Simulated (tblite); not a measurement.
Geometry relaxation of C11H16 (part 1 of 2)

C11H16, computed with GFN2-xTB geometry optimisation, gas phase (tblite 0.8.0).

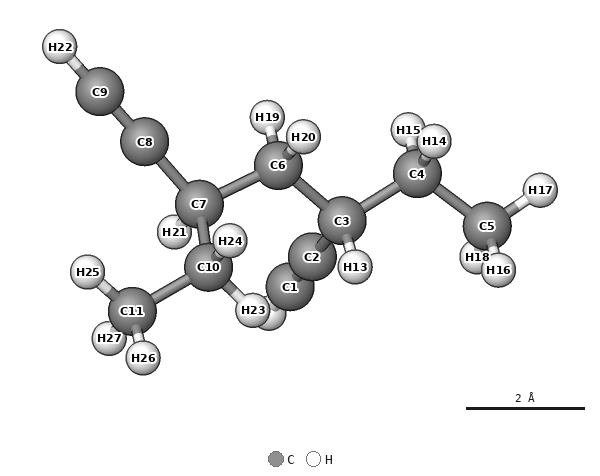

Figure 1. The input geometry (ball-and-stick view, seen at a tilt; atoms are numbered from 1 in the order of the input). Bond lengths as drawn: C–C 1.19 to 1.55 Å and C–H 1.06 to 1.11 Å.

## Key numbers

```tsv
quantity	value
outcome	converged
total energy	−859.3817 eV
hardware	1 CPU thread, shared host
wall time	1.6 s
peak memory	0.22 GiB
```

## Input file
```
{"job": {"xc": "GFN2-xTB", "basis": "xTB", "kind": "relax"}, "charge": 0, "multiplicity": 1}
C      1.067800    -1.181600    -2.731300
C      1.104100    -0.785000    -1.605000
C      1.177100    -0.318300    -0.193400
C      2.613400     0.070900     0.176000
C      3.553500    -1.137500     0.237000
C      0.240300     0.905600     0.001600
C     -1.256400     0.672100    -0.286100
C     -1.961300     1.969300    -0.155800
C     -2.535300     3.012900    -0.064700
C     -1.881800    -0.377500     0.668800
C     -3.328700    -0.714300     0.319800
H      1.012900    -1.526300    -3.736400
H      0.842700    -1.121700     0.480000
H      2.621900     0.530600     1.174200
H      3.011400     0.813500    -0.516400
H      3.186000    -1.893300     0.940900
H      4.549400    -0.817000     0.566700
H      3.664600    -1.603900    -0.755600
H      0.599400     1.729700    -0.631400
H      0.359600     1.267500     1.043600
H     -1.377300     0.327100    -1.311600
H     -3.050300     3.951400     0.017900
H     -1.303600    -1.303300     0.628700
H     -1.835600    -0.033300     1.702500
H     -3.982700     0.156100     0.455500
H     -3.700100    -1.510400     0.984100
H     -3.410600    -1.057200    -0.711900
```

The first line tells a small driver script what to run in tblite; the rest is the geometry in Å.

Run as:
```bash
OMP_NUM_THREADS=1 python <driver script> task.json out
```

## What the program printed
```
step      E/eV     max force
  0    -859.25417    1.389
  1    -859.24230    3.026
  2    -859.31707    0.377
  3    -859.32818    0.320
  4    -859.34334    0.387
  5    -859.34786    0.401
  6    -859.34817    0.649
  7    -859.35287    0.123
  8    -859.35471    0.120
  9    -859.35724    0.178
 10    -859.35880    0.140
 11    -859.36072    0.087
 12    -859.36273    0.130
 13    -859.36489    0.151
 14    -859.36659    0.116
 15    -859.36793    0.080
 16    -859.36915    0.079
 17    -859.37025    0.095
 18    -859.37099    0.063
 19    -859.37141    0.039
 20    -859.37141    0.039
 21    -859.37159    0.037
 22    -859.37172    0.280
 23    -859.37224    0.073
 24    -859.37238    0.036
 25    -859.37274    0.029
 26    -859.37310    0.091
 27    -859.37315    0.238
 28    -859.37354    0.033
 29    -859.37377    0.058
 30    -859.37418    0.120
 31    -859.37449    0.100
 32    -859.37481    0.042
 33    -859.37513    0.068
 34    -859.37554    0.118
 35    -859.37597    0.122
 36    -859.37635    0.069
 37    -859.37663    0.033
 38    -859.37689    0.073
 39    -859.37719    0.091
 40    -859.37749    0.066
 41    -859.37771    0.034
 42    -859.37783    0.028
 43    -859.37795    0.048
 44    -859.37812    0.052
 45    -859.37836    0.045
 46    -859.37864    0.038
 47    -859.37886    0.032
 48    -859.37901    0.030
 49    -859.37911    0.019
 50    -859.37918    0.017
 51    -859.37924    0.017
 52    -859.37929    0.018
 53    -859.37935    0.015
 54    -859.37941    0.019
 55    -859.37947    0.016
 56    -859.37951    0.014
 57    -859.37955    0.014
 58    -859.37960    0.014
 59    -859.37967    0.021
 60    -859.37975    0.026
 61    -859.37983    0.020
 62    -859.37990    0.019
 63    -859.37997    0.018
 64    -859.38004    0.022
 65    -859.38010    0.019
 66    -859.38016    0.017
 67    -859.38022    0.016
 68    -859.38027    0.021
 69    -859.38032    0.018
 70    -859.38035    0.011
 71    -859.38038    0.012
 72    -859.38041    0.020
 73    -859.38046    0.023
 74    -859.38052    0.016
 75    -859.38057    0.015
 76    -859.38062    0.016
 77    -859.38067    0.025
 78    -859.38073    0.023
 79    -859.38079    0.018
 80    -859.38083    0.014
 81    -859.38088    0.021
 82    -859.38094    0.023
 83    -859.38100    0.016
 84    -859.38105    0.013
 85    -859.38110    0.015
 86    -859.38114    0.022
 87    -859.38115    0.061
 88    -859.38118    0.011
 89    -859.38119    0.014
 90    -859.38121    0.035
 91    -859.38122    0.013
 92    -859.38123    0.005
 93    -859.38124    0.005
 94    -859.38125    0.005
 95    -859.38126    0.007
 96    -859.38127    0.009
 97    -859.38128    0.010
 98    -859.38130    0.010
 99    -859.38132    0.009
100    -859.38134    0.008
101    -859.38135    0.011
102    -859.38137    0.012
103    -859.38140    0.011
104    -859.38142    0.010
105    -859.38143    0.006
106    -859.38144    0.008
107    -859.38145    0.008
108    -859.38146    0.008
109    -859.38148    0.007
110    -859.38149    0.007
111    -859.38150    0.008
112    -859.38151    0.008
113    -859.38153    0.008
114    -859.38154    0.008
115    -859.38156    0.009
116    -859.38157    0.007
117    -859.38158    0.008
118    -859.38160    0.007
119    -859.38161    0.007
120    -859.38162    0.008
121    -859.38164    0.008
122    -859.38165    0.007
123    -859.38166    0.007
124    -859.38167    0.007
125    -859.38168    0.007
126    -859.38169    0.007
127    -859.38170    0.006
128    -859.38171    0.005
129    -859.38172    0.006
130    -859.38172    0.005
131    -859.38173    0.004
132    -859.38173    0.004
133    -859.38173    0.003
```

## Trajectory as extended XYZ (Å, eV, eV/Å), 12 frames, from step=0 to step=133
```
27
Properties=species:S:1:pos:R:3:forces:R:3 step=0 energy=-859.25417
C     1.0678   -1.1816   -2.7313   -0.0690  -0.2060  -0.6390
C     1.1041   -0.7850   -1.6050    0.0980   0.2850   1.3560
C     1.1771   -0.3183   -0.1934   -0.4570   0.2030  -0.8590
C     2.6134    0.0709    0.1760    0.2730  -0.2650   0.3970
C     3.5535   -1.1375    0.2370    0.2030  -0.0960  -0.3100
C     0.2403    0.9056    0.0016    0.2920   0.2340   0.3270
C    -1.2564    0.6721   -0.2861   -0.2690   0.4210   0.6210
C    -1.9613    1.9693   -0.1558    0.4630  -1.0110  -0.1270
C    -2.5353    3.0129   -0.0647   -0.4780   0.8810   0.0950
C    -1.8818   -0.3775    0.6688    0.0120   0.0340  -0.1490
C    -3.3287   -0.7143    0.3198   -0.2800   0.0120   0.2470
H     1.0129   -1.5263   -3.7364    0.0410   0.1960   0.5050
H     0.8427   -1.1217    0.4800    0.1180   0.0340  -0.2440
H     2.6219    0.5306    1.1742   -0.1780  -0.0170  -0.1440
H     3.0114    0.8135   -0.5164   -0.0830  -0.0570  -0.1330
H     3.1860   -1.8933    0.9409    0.0540   0.2160  -0.2040
H     4.5494   -0.8170    0.5667   -0.2600  -0.0950  -0.0680
H     3.6646   -1.6039   -0.7556   -0.1340   0.1650   0.4040
H     0.5994    1.7297   -0.6314   -0.0990  -0.2110  -0.0420
H     0.3596    1.2675    1.0436   -0.1440  -0.2670  -0.3450
H    -1.3773    0.3271   -1.3116    0.0070  -0.0790  -0.1920
H    -3.0503    3.9514    0.0179    0.4260  -0.7580  -0.0540
H    -1.3036   -1.3033    0.6287    0.0590   0.0450  -0.1740
H    -1.8356   -0.0333    1.7025    0.0150   0.2190   0.0140
H    -3.9827    0.1561    0.4555    0.2300  -0.1750  -0.1120
H    -3.7001   -1.5104    0.9841    0.1560   0.2550  -0.2690
H    -3.4106   -1.0572   -0.7119    0.0050   0.0370   0.0990
27
Properties=species:S:1:pos:R:3:forces:R:3 step=12 energy=-859.36273
C     1.0559   -1.1576   -2.6939    0.0030  -0.0330  -0.1080
C     1.1044   -0.7622   -1.5666   -0.0130  -0.0360   0.1240
C     1.1643   -0.3038   -0.1914   -0.0270   0.0510  -0.0310
C     2.6089    0.0698    0.1840   -0.0510   0.0150   0.0230
C     3.5417   -1.1347    0.2253   -0.0180   0.0280  -0.0140
C     0.2414    0.9104    0.0140   -0.0140   0.0050   0.0080
C    -1.2489    0.6570   -0.2802    0.0120  -0.0450   0.0330
C    -1.9522    1.9218   -0.1608   -0.0530   0.0670  -0.0750
C    -2.5147    2.9733   -0.0571    0.0390  -0.0780  -0.0150
C    -1.8718   -0.3767    0.6687    0.0290  -0.0170  -0.0010
C    -3.3202   -0.6983    0.3202    0.0170   0.0000   0.0080
H     1.0208   -1.5059   -3.6826   -0.0080   0.0200  -0.0210
H     0.8402   -1.1282    0.4585    0.0370   0.0650  -0.0210
H     2.5846    0.5435    1.1694    0.0660   0.0020  -0.0230
H     2.9908    0.7993   -0.5358   -0.0330  -0.0140   0.0480
H     3.1753   -1.8840    0.9241   -0.0090  -0.0010   0.0030
H     4.5326   -0.8233    0.5462    0.0290  -0.0150  -0.0020
H     3.6265   -1.5922   -0.7578   -0.0430   0.0010  -0.0060
H     0.5732    1.7206   -0.6419    0.0570  -0.0170   0.0370
H     0.3460    1.2515    1.0485   -0.0400   0.0060  -0.0320
H    -1.3547    0.2998   -1.3133    0.0420  -0.0080   0.0270
H    -3.0150    3.8909    0.0183   -0.0220   0.0380   0.0290
H    -1.2861   -1.2954    0.6069   -0.0340  -0.0290   0.0470
H    -1.8203    0.0018    1.6931    0.0220  -0.0300  -0.0100
H    -3.9548    0.1776    0.4365    0.0420   0.0130  -0.0100
H    -3.6912   -1.4850    0.9739   -0.0310   0.0170  -0.0040
H    -3.3969   -1.0436   -0.7085    0.0010  -0.0040  -0.0130
27
Properties=species:S:1:pos:R:3:forces:R:3 step=24 energy=-859.37238
C     1.0544   -1.1484   -2.6871    0.0010   0.0070   0.0190
C     1.0985   -0.7679   -1.5531   -0.0020  -0.0130  -0.0070
C     1.1609   -0.2977   -0.1812    0.0070   0.0090   0.0060
C     2.6036    0.0785    0.1885    0.0150   0.0090   0.0030
C     3.5281   -1.1309    0.2173    0.0060  -0.0100  -0.0070
C     0.2389    0.9137    0.0193    0.0070   0.0090   0.0040
C    -1.2416    0.6404   -0.2886    0.0060  -0.0080   0.0040
C    -1.9583    1.9005   -0.1913   -0.0150   0.0260  -0.0050
C    -2.5102    2.9545   -0.0612    0.0080  -0.0330  -0.0130
C    -1.8610   -0.3868    0.6696   -0.0080  -0.0110   0.0080
C    -3.3111   -0.6897    0.3177   -0.0180  -0.0010  -0.0070
H     1.0178   -1.4892   -3.6786   -0.0060   0.0100  -0.0020
H     0.8412   -1.1156    0.4754    0.0100   0.0100   0.0090
H     2.5957    0.5540    1.1719    0.0090  -0.0030   0.0200
H     2.9778    0.8080   -0.5327    0.0120   0.0130  -0.0050
H     3.1629   -1.8774    0.9200   -0.0010   0.0000   0.0080
H     4.5286   -0.8346    0.5234    0.0110  -0.0050  -0.0170
H     3.5861   -1.5870   -0.7679   -0.0040  -0.0150  -0.0130
H     0.5832    1.7241   -0.6286   -0.0010   0.0080  -0.0050
H     0.3260    1.2565    1.0535   -0.0020  -0.0050   0.0120
H    -1.3248    0.2649   -1.3161   -0.0040  -0.0020  -0.0010
H    -3.0072    3.8736    0.0310   -0.0120   0.0030  -0.0040
H    -1.2880   -1.3139    0.6219    0.0020  -0.0130  -0.0140
H    -1.8038   -0.0031    1.6910   -0.0010   0.0020   0.0120
H    -3.9237    0.2024    0.4210   -0.0060   0.0160  -0.0090
H    -3.7078   -1.4624    0.9723   -0.0100   0.0070   0.0160
H    -3.3858   -1.0399   -0.7095   -0.0070  -0.0110  -0.0130
27
Properties=species:S:1:pos:R:3:forces:R:3 step=36 energy=-859.37635
C     1.0507   -1.1341   -2.6731   -0.0040  -0.0130  -0.0390
C     1.1046   -0.7636   -1.5367    0.0010   0.0310   0.0620
C     1.1747   -0.2871   -0.1662    0.0300   0.0010   0.0110
C     2.6240    0.0840    0.1936    0.0150  -0.0050   0.0110
C     3.5362   -1.1378    0.2026   -0.0090   0.0060  -0.0070
C     0.2411    0.9174    0.0315   -0.0070  -0.0030   0.0080
C    -1.2381    0.6349   -0.2856   -0.0210  -0.0090   0.0090
C    -1.9614    1.8939   -0.1975    0.0110  -0.0280  -0.0010
C    -2.5258    2.9425   -0.0784   -0.0060   0.0030  -0.0080
C    -1.8689   -0.3957    0.6649   -0.0020  -0.0020  -0.0040
C    -3.3246   -0.6822    0.3129    0.0120   0.0040   0.0000
H     1.0039   -1.4680   -3.6671    0.0000   0.0060   0.0190
H     0.8652   -1.1017    0.4997   -0.0220   0.0010  -0.0140
H     2.6349    0.5459    1.1842   -0.0350   0.0020  -0.0040
H     3.0000    0.8210   -0.5205   -0.0190  -0.0300  -0.0080
H     3.1820   -1.8737    0.9232    0.0060   0.0140  -0.0120
H     4.5510   -0.8553    0.4756   -0.0210   0.0040  -0.0240
H     3.5561   -1.6037   -0.7803    0.0030   0.0040   0.0020
H     0.5772    1.7326   -0.6148    0.0200  -0.0050   0.0000
H     0.3198    1.2603    1.0661    0.0060  -0.0060   0.0190
H    -1.3131    0.2589   -1.3140    0.0050   0.0060   0.0120
H    -3.0317    3.8585    0.0055    0.0080  -0.0270  -0.0070
H    -1.3070   -1.3299    0.6080    0.0110   0.0130  -0.0120
H    -1.8078   -0.0235    1.6912   -0.0020   0.0060  -0.0200
H    -3.9217    0.2239    0.3878    0.0080  -0.0040  -0.0010
H    -3.7365   -1.4287    0.9892   -0.0040   0.0210   0.0000
H    -3.4046   -1.0623   -0.7040    0.0140   0.0090   0.0050
27
Properties=species:S:1:pos:R:3:forces:R:3 step=48 energy=-859.37901
C     1.0448   -1.1201   -2.6571   -0.0090   0.0070   0.0240
C     1.0987   -0.7561   -1.5181   -0.0020  -0.0170  -0.0250
C     1.1752   -0.2876   -0.1461   -0.0050   0.0030  -0.0070
C     2.6259    0.0818    0.2005   -0.0050   0.0020   0.0050
C     3.5371   -1.1388    0.1877    0.0040  -0.0040  -0.0120
C     0.2452    0.9182    0.0544    0.0030  -0.0100   0.0050
C    -1.2282    0.6297   -0.2814    0.0100   0.0050   0.0020
C    -1.9587    1.8830   -0.2068   -0.0160   0.0030  -0.0010
C    -2.5398    2.9240   -0.1031    0.0050   0.0010   0.0050
C    -1.8654   -0.4020    0.6622   -0.0060   0.0020  -0.0070
C    -3.3231   -0.6706    0.3073   -0.0090   0.0010  -0.0010
H     0.9926   -1.4473   -3.6525    0.0030  -0.0010  -0.0030
H     0.8610   -1.1037    0.5161    0.0160   0.0100  -0.0050
H     2.6445    0.5433    1.1903   -0.0010  -0.0030   0.0190
H     2.9901    0.8189   -0.5188   -0.0040  -0.0030  -0.0050
H     3.2082   -1.8719    0.9222    0.0080   0.0100   0.0060
H     4.5607   -0.8543    0.4196    0.0010   0.0010   0.0060
H     3.5216   -1.6079   -0.7932    0.0070  -0.0100  -0.0150
H     0.5906    1.7364   -0.5844   -0.0060  -0.0140   0.0140
H     0.3154    1.2537    1.0925   -0.0060  -0.0090  -0.0020
H    -1.2866    0.2509   -1.3097    0.0010   0.0060   0.0040
H    -3.0548    3.8342   -0.0248   -0.0080   0.0080  -0.0120
H    -1.3094   -1.3390    0.5972   -0.0020   0.0040   0.0070
H    -1.8021   -0.0353    1.6901    0.0010   0.0010  -0.0100
H    -3.9014    0.2492    0.3553   -0.0020   0.0050   0.0060
H    -3.7568   -1.3895    0.9988    0.0050  -0.0030   0.0040
H    -3.4050   -1.0728   -0.7006    0.0190   0.0020  -0.0030
```

Hardware used: one thread of Intel Xeon Platinum 8375C. The machine was shared with other jobs.
